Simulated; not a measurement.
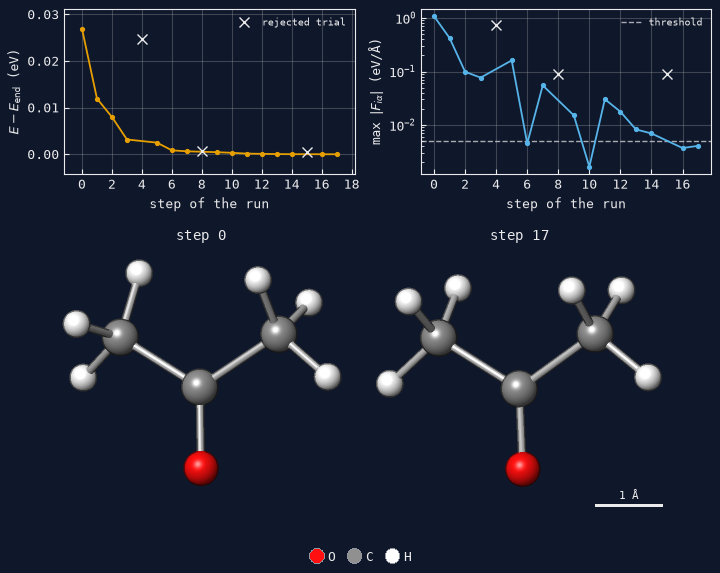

First and last geometry of a relaxation of C$_{3}$H$_{6}$O, with the history of the run. A ball-and-stick model, seen at a tilt.



The calculation used RKS PBE0-D4/def2-TZVP. (force threshold 0.005 eV/Å; at most 200 steps)

> Did the run converge, and what did it change?

It converged. The largest moves after the best rigid fit, 0.40 Å, are those of H atoms. Largest moves by element: H 0.40 Å, O 0.18 Å, C 0.06 Å. Some distances before and after: C–C 1.493 → 1.506 Å, C–O 1.219 → 1.206 Å. Among the angles between lasting bonds that change: C–C–H 107.6° → 109.8°. Among other motions, groups turn about C–C by about 25°. Over 14 accepted moves (17 points after the start) the energy falls by 0.027 eV. Largest force component: 1.1 eV/Å at the start, 0.0041 eV/Å at the end. The line search rejected the trial steps at points 4, 8, 15 of the run, counted from 0. The forces were under the threshold at step 6 (counted from 0), but the run went on from there. The run took about 19 s of wall time on a shared GPU.

Hardware: one NVIDIA H100 GPU, with 4 threads of AMD EPYC 7R13. The host and GPU were shared, and the program was a development build.
